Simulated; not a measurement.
# Run report: MoHBrCl4F2, molecular dynamics (part 1 of 5)

MoHBrCl4F2, computed with RKS PBE/def2-SVP.

It belongs to a series of runs on one base structure; here: dynamics from the highest image of the converged band.

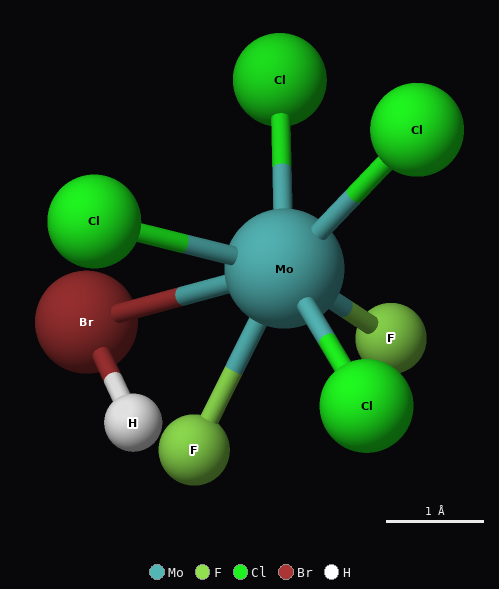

Fig. 1: The starting structure (ball-and-stick view, seen at a tilt). Sticks mark near contacts.

The input:
```yaml
crystal:
  periodic: [false, false, false]
  atoms:
    - { symbol: Mo, position_ang: [0.134166, 0.135692, -0.144314] }
    - { symbol: F, position_ang: [0.754511, -0.473399, 1.779964] }
    - { symbol: Cl, position_ang: [2.355198, -0.001006, -0.576423] }
    - { symbol: Cl, position_ang: [-0.039874, 2.2456, -1.107852] }
    - { symbol: F, position_ang: [-1.37735, 0.542025, 0.830792] }
    - { symbol: Cl, position_ang: [-0.285983, -2.146522, -0.000934] }
    - { symbol: Cl, position_ang: [-0.641878, -0.362375, -2.293515] }
    - { symbol: Br, position_ang: [1.255048, 2.224278, 2.041506] }
    - { symbol: H, position_ang: [1.061863, 0.623207, 2.205279] }
basis:
  gaussian: { orbitals: def2-SVP }
hamiltonian:
  xc: pbe
md:
  timestep: 0.5
  n_steps: 200
  ensemble: nve
  temperature: 100.0
  initial_velocities: maxwell_boltzmann
  seed: 2405
```

Launch command:
```bash
dft run input.yaml --threads 4 --pin off --max-ram 5120MiB --backend cpu --events-out ev --progress --plain --runs-dir out
```

Log:
```
Engine: dft, aarch64-unknown-linux-gnu
Functional definition: PBE
  parameter kappa = 0.804
  parameter beta = 0.06672455060314922
  exchange = pbe_x(kappa = kappa, mu = beta*pi^2/3)
  correlation = pbe_c(beta = beta)
1782 factors; their error is unknown
mean field evaluation 1: about -127378.1294 eV, gradient 5.7e1 eV
mean field evaluation 2: about -127066.6925 eV, gradient 3.2e2 eV
mean field evaluation 4: about -127380.0565 eV, gradient 4.3e1 eV
mean field evaluation 8: about -127384.5651 eV, gradient 4.1e0 eV
mean field evaluation 16: about -127384.4827 eV, gradient 8.2e-2 eV
mean field evaluation 32: about -127371.2414 eV, gradient 5.2e1 eV
mean field evaluation 64: about -127383.3951 eV, gradient 1.2e1 eV
mean field -127384.48275062 eV, -4681.2933967815 hartree, gradient 4.7e-5 eV, S^2 0.000000; 4 other end points of the search recorded, 0 dependent functions left out
the calculation of the forces begins
reference -127384.48282462 eV, -4681.2933995012 hartree; 68, 68 occupied and 100, 100 virtual orbitals, 1782 factors
md step     0: t =     0.00 fs  T =   100.0 K  F+E_penalty+E_count = -127384.48275062 eV  E_kin = 0.090482 eV  conserved = -127384.39226862 eV  (219 SCF iters)
these checks for a lower state are left out or cut short: starts, cluster_reference, orbital_swaps, neighbouring_geometries, increment
1782 factors; their error is unknown
mean field -127384.48279844 eV, -4681.2933985390 hartree, gradient 1.9e-5 eV, S^2 0.000000; 0 other end points of the search recorded, 0 dependent functions left out
the calculation of the forces begins
reference -127384.48287244 eV, -4681.2934012585 hartree; 68, 68 occupied and 100, 100 virtual orbitals, 1782 factors
md step     1: t =     0.50 fs  T =   100.1 K  F+E_penalty+E_count = -127384.48279844 eV  E_kin = 0.090530 eV  conserved = -127384.39226871 eV  (29 SCF iters)
[... from here on the SCF iterations and repeated set-up lines of each step are left out, up to the last step ...]
md step     2: t =     1.00 fs  T =    99.9 K  F+E_penalty+E_count = -127384.48270200 eV  E_kin = 0.090433 eV  conserved = -127384.39226852 eV  (29 SCF iters)
md step     3: t =     1.50 fs  T =    99.7 K  F+E_penalty+E_count = -127384.48246439 eV  E_kin = 0.090196 eV  conserved = -127384.39226803 eV  (29 SCF iters)
md step     4: t =     2.00 fs  T =    99.3 K  F+E_penalty+E_count = -127384.48209327 eV  E_kin = 0.089826 eV  conserved = -127384.39226728 eV  (29 SCF iters)
md step     5: t =     2.50 fs  T =    98.7 K  F+E_penalty+E_count = -127384.48160064 eV  E_kin = 0.089334 eV  conserved = -127384.39226628 eV  (29 SCF iters)
md step     6: t =     3.00 fs  T =    98.1 K  F+E_penalty+E_count = -127384.48100239 eV  E_kin = 0.088737 eV  conserved = -127384.39226508 eV  (29 SCF iters)
md step     7: t =     3.50 fs  T =    97.3 K  F+E_penalty+E_count = -127384.48031762 eV  E_kin = 0.088054 eV  conserved = -127384.39226372 eV  (29 SCF iters)
md step     8: t =     4.00 fs  T =    96.5 K  F+E_penalty+E_count = -127384.47956778 eV  E_kin = 0.087306 eV  conserved = -127384.39226228 eV  (30 SCF iters)
md step     9: t =     4.50 fs  T =    95.6 K  F+E_penalty+E_count = -127384.47877559 eV  E_kin = 0.086515 eV  conserved = -127384.39226074 eV  (30 SCF iters)
md step    10: t =     5.00 fs  T =    94.7 K  F+E_penalty+E_count = -127384.47796420 eV  E_kin = 0.085705 eV  conserved = -127384.39225934 eV  (30 SCF iters)
md step    11: t =     5.50 fs  T =    93.8 K  F+E_penalty+E_count = -127384.47715547 eV  E_kin = 0.084897 eV  conserved = -127384.39225810 eV  (30 SCF iters)
md step    12: t =     6.00 fs  T =    93.0 K  F+E_penalty+E_count = -127384.47636904 eV  E_kin = 0.084112 eV  conserved = -127384.39225708 eV  (30 SCF iters)
md step    13: t =     6.50 fs  T =    92.1 K  F+E_penalty+E_count = -127384.47562103 eV  E_kin = 0.083365 eV  conserved = -127384.39225636 eV  (30 SCF iters)
md step    14: t =     7.00 fs  T =    91.4 K  F+E_penalty+E_count = -127384.47492294 eV  E_kin = 0.082667 eV  conserved = -127384.39225608 eV  (39 SCF iters)
md step    15: t =     7.50 fs  T =    90.7 K  F+E_penalty+E_count = -127384.47428041 eV  E_kin = 0.082024 eV  conserved = -127384.39225613 eV  (39 SCF iters)
md step    16: t =     8.00 fs  T =    90.0 K  F+E_penalty+E_count = -127384.47369306 eV  E_kin = 0.081436 eV  conserved = -127384.39225687 eV  (39 SCF iters)
md step    17: t =     8.50 fs  T =    89.4 K  F+E_penalty+E_count = -127384.47315283 eV  E_kin = 0.080895 eV  conserved = -127384.39225786 eV  (39 SCF iters)
md step    18: t =     9.00 fs  T =    88.8 K  F+E_penalty+E_count = -127384.47264448 eV  E_kin = 0.080386 eV  conserved = -127384.39225859 eV  (39 SCF iters)
md step    19: t =     9.50 fs  T =    88.3 K  F+E_penalty+E_count = -127384.47214796 eV  E_kin = 0.079888 eV  conserved = -127384.39226046 eV  (39 SCF iters)
md step    20: t =    10.00 fs  T =    87.7 K  F+E_penalty+E_count = -127384.47163503 eV  E_kin = 0.079372 eV  conserved = -127384.39226263 eV  (39 SCF iters)
md step    21: t =    10.50 fs  T =    87.1 K  F+E_penalty+E_count = -127384.47107350 eV  E_kin = 0.078809 eV  conserved = -127384.39226496 eV  (39 SCF iters)
md step    22: t =    11.00 fs  T =    86.4 K  F+E_penalty+E_count = -127384.47042870 eV  E_kin = 0.078161 eV  conserved = -127384.39226744 eV  (39 SCF iters)
md step    23: t =    11.50 fs  T =    85.5 K  F+E_penalty+E_count = -127384.46966556 eV  E_kin = 0.077396 eV  conserved = -127384.39226977 eV  (39 SCF iters)
md step    24: t =    12.00 fs  T =    84.5 K  F+E_penalty+E_count = -127384.46875217 eV  E_kin = 0.076480 eV  conserved = -127384.39227173 eV  (39 SCF iters)
md step    25: t =    12.50 fs  T =    83.3 K  F+E_penalty+E_count = -127384.46766299 eV  E_kin = 0.075390 eV  conserved = -127384.39227289 eV  (39 SCF iters)
md step    26: t =    13.00 fs  T =    81.9 K  F+E_penalty+E_count = -127384.46638331 eV  E_kin = 0.074110 eV  conserved = -127384.39227339 eV  (39 SCF iters)
md step    27: t =    13.50 fs  T =    80.3 K  F+E_penalty+E_count = -127384.46491167 eV  E_kin = 0.072639 eV  conserved = -127384.39227284 eV  (39 SCF iters)
md step    28: t =    14.00 fs  T =    78.5 K  F+E_penalty+E_count = -127384.46326334 eV  E_kin = 0.070992 eV  conserved = -127384.39227117 eV  (39 SCF iters)
md step    29: t =    14.50 fs  T =    76.5 K  F+E_penalty+E_count = -127384.46147143 eV  E_kin = 0.069203 eV  conserved = -127384.39226833 eV  (39 SCF iters)
md step    30: t =    15.00 fs  T =    74.4 K  F+E_penalty+E_count = -127384.45958661 eV  E_kin = 0.067322 eV  conserved = -127384.39226450 eV  (39 SCF iters)
md step    31: t =    15.50 fs  T =    72.3 K  F+E_penalty+E_count = -127384.45767425 eV  E_kin = 0.065414 eV  conserved = -127384.39226001 eV  (39 SCF iters)
md step    32: t =    16.00 fs  T =    70.2 K  F+E_penalty+E_count = -127384.45580908 eV  E_kin = 0.063554 eV  conserved = -127384.39225536 eV  (39 SCF iters)
md step    33: t =    16.50 fs  T =    68.3 K  F+E_penalty+E_count = -127384.45406775 eV  E_kin = 0.061817 eV  conserved = -127384.39225109 eV  (39 SCF iters)
md step    34: t =    17.00 fs  T =    66.6 K  F+E_penalty+E_count = -127384.45251987 eV  E_kin = 0.060272 eV  conserved = -127384.39224776 eV  (31 SCF iters)
md step    35: t =    17.50 fs  T =    65.2 K  F+E_penalty+E_count = -127384.45121894 eV  E_kin = 0.058973 eV  conserved = -127384.39224592 eV  (31 SCF iters)
md step    36: t =    18.00 fs  T =    64.0 K  F+E_penalty+E_count = -127384.45019436 eV  E_kin = 0.057948 eV  conserved = -127384.39224590 eV  (29 SCF iters)
md step    37: t =    18.50 fs  T =    63.2 K  F+E_penalty+E_count = -127384.44944631 eV  E_kin = 0.057199 eV  conserved = -127384.39224775 eV  (29 SCF iters)
md step    38: t =    19.00 fs  T =    62.7 K  F+E_penalty+E_count = -127384.44894451 eV  E_kin = 0.056693 eV  conserved = -127384.39225137 eV  (29 SCF iters)
md step    39: t =    19.50 fs  T =    62.3 K  F+E_penalty+E_count = -127384.44863104 eV  E_kin = 0.056375 eV  conserved = -127384.39225633 eV  (29 SCF iters)
md step    40: t =    20.00 fs  T =    62.1 K  F+E_penalty+E_count = -127384.44842725 eV  E_kin = 0.056165 eV  conserved = -127384.39226193 eV  (29 SCF iters)
md step    41: t =    20.50 fs  T =    61.9 K  F+E_penalty+E_count = -127384.44824382 eV  E_kin = 0.055976 eV  conserved = -127384.39226754 eV  (29 SCF iters)
md step    42: t =    21.00 fs  T =    61.6 K  F+E_penalty+E_count = -127384.44799183 eV  E_kin = 0.055719 eV  conserved = -127384.39227248 eV  (29 SCF iters)
md step    43: t =    21.50 fs  T =    61.1 K  F+E_penalty+E_count = -127384.44759366 eV  E_kin = 0.055318 eV  conserved = -127384.39227606 eV  (29 SCF iters)
md step    44: t =    22.00 fs  T =    60.5 K  F+E_penalty+E_count = -127384.44699249 eV  E_kin = 0.054715 eV  conserved = -127384.39227790 eV  (29 SCF iters)
md step    45: t =    22.50 fs  T =    59.5 K  F+E_penalty+E_count = -127384.44615846 eV  E_kin = 0.053881 eV  conserved = -127384.39227788 eV  (29 SCF iters)
md step    46: t =    23.00 fs  T =    58.4 K  F+E_penalty+E_count = -127384.44509162 eV  E_kin = 0.052816 eV  conserved = -127384.39227601 eV  (29 SCF iters)
md step    47: t =    23.50 fs  T =    57.0 K  F+E_penalty+E_count = -127384.44382139 eV  E_kin = 0.051549 eV  conserved = -127384.39227248 eV  (29 SCF iters)
md step    48: t =    24.00 fs  T =    55.4 K  F+E_penalty+E_count = -127384.44240328 eV  E_kin = 0.050136 eV  conserved = -127384.39226773 eV  (29 SCF iters)
md step    49: t =    24.50 fs  T =    53.8 K  F+E_penalty+E_count = -127384.44091268 eV  E_kin = 0.048650 eV  conserved = -127384.39226221 eV  (29 SCF iters)
md step    50: t =    25.00 fs  T =    52.1 K  F+E_penalty+E_count = -127384.43943753 eV  E_kin = 0.047181 eV  conserved = -127384.39225644 eV  (29 SCF iters)
md step    51: t =    25.50 fs  T =    50.6 K  F+E_penalty+E_count = -127384.43806975 eV  E_kin = 0.045819 eV  conserved = -127384.39225096 eV  (29 SCF iters)
md step    52: t =    26.00 fs  T =    49.3 K  F+E_penalty+E_count = -127384.43689658 eV  E_kin = 0.044650 eV  conserved = -127384.39224623 eV  (29 SCF iters)
md step    53: t =    26.50 fs  T =    48.4 K  F+E_penalty+E_count = -127384.43599250 eV  E_kin = 0.043750 eV  conserved = -127384.39224289 eV  (29 SCF iters)
md step    54: t =    27.00 fs  T =    47.7 K  F+E_penalty+E_count = -127384.43541122 eV  E_kin = 0.043170 eV  conserved = -127384.39224116 eV  (29 SCF iters)
md step    55: t =    27.50 fs  T =    47.5 K  F+E_penalty+E_count = -127384.43518020 eV  E_kin = 0.042939 eV  conserved = -127384.39224137 eV  (30 SCF iters)
md step    56: t =    28.00 fs  T =    47.6 K  F+E_penalty+E_count = -127384.43529609 eV  E_kin = 0.043052 eV  conserved = -127384.39224366 eV  (30 SCF iters)
md step    57: t =    28.50 fs  T =    48.0 K  F+E_penalty+E_count = -127384.43572286 eV  E_kin = 0.043475 eV  conserved = -127384.39224800 eV  (39 SCF iters)
md step    58: t =    29.00 fs  T =    48.8 K  F+E_penalty+E_count = -127384.43639271 eV  E_kin = 0.044139 eV  conserved = -127384.39225411 eV  (39 SCF iters)
md step    59: t =    29.50 fs  T =    49.7 K  F+E_penalty+E_count = -127384.43721049 eV  E_kin = 0.044949 eV  conserved = -127384.39226154 eV  (39 SCF iters)
md step    60: t =    30.00 fs  T =    50.6 K  F+E_penalty+E_count = -127384.43806171 eV  E_kin = 0.045792 eV  conserved = -127384.39226963 eV  (39 SCF iters)
md step    61: t =    30.50 fs  T =    51.4 K  F+E_penalty+E_count = -127384.43882420 eV  E_kin = 0.046547 eV  conserved = -127384.39227727 eV  (39 SCF iters)
md step    62: t =    31.00 fs  T =    52.1 K  F+E_penalty+E_count = -127384.43938391 eV  E_kin = 0.047100 eV  conserved = -127384.39228348 eV  (39 SCF iters)
md step    63: t =    31.50 fs  T =    52.3 K  F+E_penalty+E_count = -127384.43965177 eV  E_kin = 0.047365 eV  conserved = -127384.39228708 eV  (39 SCF iters)
md step    64: t =    32.00 fs  T =    52.3 K  F+E_penalty+E_count = -127384.43958150 eV  E_kin = 0.047294 eV  conserved = -127384.39228748 eV  (39 SCF iters)
md step    65: t =    32.50 fs  T =    51.8 K  F+E_penalty+E_count = -127384.43918221 eV  E_kin = 0.046899 eV  conserved = -127384.39228352 eV  (39 SCF iters)
md step    66: t =    33.00 fs  T =    51.1 K  F+E_penalty+E_count = -127384.43852708 eV  E_kin = 0.046251 eV  conserved = -127384.39227568 eV  (39 SCF iters)
md step    67: t =    33.50 fs  T =    50.3 K  F+E_penalty+E_count = -127384.43774861 eV  E_kin = 0.045484 eV  conserved = -127384.39226493 eV  (39 SCF iters)
md step    68: t =    34.00 fs  T =    49.5 K  F+E_penalty+E_count = -127384.43702280 eV  E_kin = 0.044770 eV  conserved = -127384.39225301 eV  (39 SCF iters)
md step    69: t =    34.50 fs  T =    49.0 K  F+E_penalty+E_count = -127384.43654166 eV  E_kin = 0.044300 eV  conserved = -127384.39224216 eV  (39 SCF iters)
md step    70: t =    35.00 fs  T =    48.9 K  F+E_penalty+E_count = -127384.43647812 eV  E_kin = 0.044243 eV  conserved = -127384.39223465 eV  (30 SCF iters)
md step    71: t =    35.50 fs  T =    49.4 K  F+E_penalty+E_count = -127384.43695078 eV  E_kin = 0.044719 eV  conserved = -127384.39223226 eV  (29 SCF iters)
md step    72: t =    36.00 fs  T =    50.6 K  F+E_penalty+E_count = -127384.43799697 eV  E_kin = 0.045761 eV  conserved = -127384.39223575 eV  (29 SCF iters)
md step    73: t =    36.50 fs  T =    52.3 K  F+E_penalty+E_count = -127384.43956134 eV  E_kin = 0.047317 eV  conserved = -127384.39224463 eV  (29 SCF iters)
md step    74: t =    37.00 fs  T =    54.4 K  F+E_penalty+E_count = -127384.44150375 eV  E_kin = 0.049246 eV  conserved = -127384.39225725 eV  (29 SCF iters)
md step    75: t =    37.50 fs  T =    56.8 K  F+E_penalty+E_count = -127384.44362509 eV  E_kin = 0.051354 eV  conserved = -127384.39227122 eV  (29 SCF iters)
md step    76: t =    38.00 fs  T =    59.0 K  F+E_penalty+E_count = -127384.44570486 eV  E_kin = 0.053421 eV  conserved = -127384.39228393 eV  (39 SCF iters)
md step    77: t =    38.50 fs  T =    61.1 K  F+E_penalty+E_count = -127384.44754191 eV  E_kin = 0.055249 eV  conserved = -127384.39229318 eV  (39 SCF iters)
md step    78: t =    39.00 fs  T =    62.7 K  F+E_penalty+E_count = -127384.44898932 eV  E_kin = 0.056692 eV  conserved = -127384.39229734 eV  (39 SCF iters)
md step    79: t =    39.50 fs  T =    63.7 K  F+E_penalty+E_count = -127384.44997817 eV  E_kin = 0.057682 eV  conserved = -127384.39229622 eV  (39 SCF iters)
md step    80: t =    40.00 fs  T =    64.4 K  F+E_penalty+E_count = -127384.45052463 eV  E_kin = 0.058235 eV  conserved = -127384.39229013 eV  (39 SCF iters)
md step    81: t =    40.50 fs  T =    64.6 K  F+E_penalty+E_count = -127384.45072401 eV  E_kin = 0.058444 eV  conserved = -127384.39228022 eV  (39 SCF iters)
md step    82: t =    41.00 fs  T =    64.6 K  F+E_penalty+E_count = -127384.45073244 eV  E_kin = 0.058464 eV  conserved = -127384.39226816 eV  (39 SCF iters)
md step    83: t =    41.50 fs  T =    64.6 K  F+E_penalty+E_count = -127384.45074103 eV  E_kin = 0.058485 eV  conserved = -127384.39225573 eV  (29 SCF iters)
md step    84: t =    42.00 fs  T =    64.9 K  F+E_penalty+E_count = -127384.45094704 eV  E_kin = 0.058702 eV  conserved = -127384.39224473 eV  (30 SCF iters)
md step    85: t =    42.50 fs  T =    65.5 K  F+E_penalty+E_count = -127384.45152534 eV  E_kin = 0.059289 eV  conserved = -127384.39223669 eV  (29 SCF iters)
md step    86: t =    43.00 fs  T =    66.7 K  F+E_penalty+E_count = -127384.45260382 eV  E_kin = 0.060371 eV  conserved = -127384.39223301 eV  (29 SCF iters)
md step    87: t =    43.50 fs  T =    68.5 K  F+E_penalty+E_count = -127384.45424361 eV  E_kin = 0.062010 eV  conserved = -127384.39223401 eV  (30 SCF iters)
md step    88: t =    44.00 fs  T =    70.9 K  F+E_penalty+E_count = -127384.45642883 eV  E_kin = 0.064189 eV  conserved = -127384.39223971 eV  (30 SCF iters)
md step    89: t =    44.50 fs  T =    73.8 K  F+E_penalty+E_count = -127384.45906530 eV  E_kin = 0.066815 eV  conserved = -127384.39225030 eV  (39 SCF iters)
md step    90: t =    45.00 fs  T =    77.1 K  F+E_penalty+E_count = -127384.46198738 eV  E_kin = 0.069723 eV  conserved = -127384.39226411 eV  (39 SCF iters)
md step    91: t =    45.50 fs  T =    80.3 K  F+E_penalty+E_count = -127384.46497979 eV  E_kin = 0.072700 eV  conserved = -127384.39227934 eV  (39 SCF iters)
md step    92: t =    46.00 fs  T =    83.5 K  F+E_penalty+E_count = -127384.46780768 eV  E_kin = 0.075514 eV  conserved = -127384.39229346 eV  (39 SCF iters)
md step    93: t =    46.50 fs  T =    86.2 K  F+E_penalty+E_count = -127384.47025622 eV  E_kin = 0.077952 eV  conserved = -127384.39230380 eV  (39 SCF iters)
md step    94: t =    47.00 fs  T =    88.3 K  F+E_penalty+E_count = -127384.47217283 eV  E_kin = 0.079865 eV  conserved = -127384.39230777 eV  (39 SCF iters)
md step    95: t =    47.50 fs  T =    89.7 K  F+E_penalty+E_count = -127384.47350579 eV  E_kin = 0.081202 eV  conserved = -127384.39230393 eV  (39 SCF iters)
md step    96: t =    48.00 fs  T =    90.7 K  F+E_penalty+E_count = -127384.47432737 eV  E_kin = 0.082035 eV  conserved = -127384.39229209 eV  (39 SCF iters)
md step    97: t =    48.50 fs  T =    91.2 K  F+E_penalty+E_count = -127384.47483413 eV  E_kin = 0.082560 eV  conserved = -127384.39227430 eV  (39 SCF iters)
md step    98: t =    49.00 fs  T =    91.8 K  F+E_penalty+E_count = -127384.47531591 eV  E_kin = 0.083062 eV  conserved = -127384.39225380 eV  (40 SCF iters)
md step    99: t =    49.50 fs  T =    92.7 K  F+E_penalty+E_count = -127384.47609878 eV  E_kin = 0.083863 eV  conserved = -127384.39223544 eV  (40 SCF iters)
md step   100: t =    50.00 fs  T =    94.2 K  F+E_penalty+E_count = -127384.47747005 eV  E_kin = 0.085246 eV  conserved = -127384.39222427 eV  (40 SCF iters)
md step   101: t =    50.50 fs  T =    96.6 K  F+E_penalty+E_count = -127384.47960520 eV  E_kin = 0.087382 eV  conserved = -127384.39222353 eV  (39 SCF iters)
md step   102: t =    51.00 fs  T =    99.8 K  F+E_penalty+E_count = -127384.48251908 eV  E_kin = 0.090286 eV  conserved = -127384.39223330 eV  (39 SCF iters)
md step   103: t =    51.50 fs  T =   103.7 K  F+E_penalty+E_count = -127384.48605888 eV  E_kin = 0.093807 eV  conserved = -127384.39225164 eV  (39 SCF iters)
md step   104: t =    52.00 fs  T =   107.9 K  F+E_penalty+E_count = -127384.48993910 eV  E_kin = 0.097664 eV  conserved = -127384.39227494 eV  (39 SCF iters)
md step   105: t =    52.50 fs  T =   112.2 K  F+E_penalty+E_count = -127384.49380740 eV  E_kin = 0.101511 eV  conserved = -127384.39229614 eV  (39 SCF iters)
md step   106: t =    53.00 fs  T =   116.1 K  F+E_penalty+E_count = -127384.49733229 eV  E_kin = 0.105021 eV  conserved = -127384.39231121 eV  (39 SCF iters)
md step   107: t =    53.50 fs  T =   119.3 K  F+E_penalty+E_count = -127384.50027420 eV  E_kin = 0.107957 eV  conserved = -127384.39231752 eV  (39 SCF iters)
md step   108: t =    54.00 fs  T =   121.8 K  F+E_penalty+E_count = -127384.50253299 eV  E_kin = 0.110219 eV  conserved = -127384.39231407 eV  (39 SCF iters)
md step   109: t =    54.50 fs  T =   123.6 K  F+E_penalty+E_count = -127384.50416260 eV  E_kin = 0.111860 eV  conserved = -127384.39230233 eV  (39 SCF iters)
md step   110: t =    55.00 fs  T =   125.0 K  F+E_penalty+E_count = -127384.50535126 eV  E_kin = 0.113066 eV  conserved = -127384.39228482 eV  (39 SCF iters)
```

Time and hardware: the PBE/def2-SVP dynamics run behind this (9 atoms in its input) took 11 min on 4 threads of Arm Neoverse V1, with a peak memory of 0.34 GiB. The host was shared, and the program was a development build.
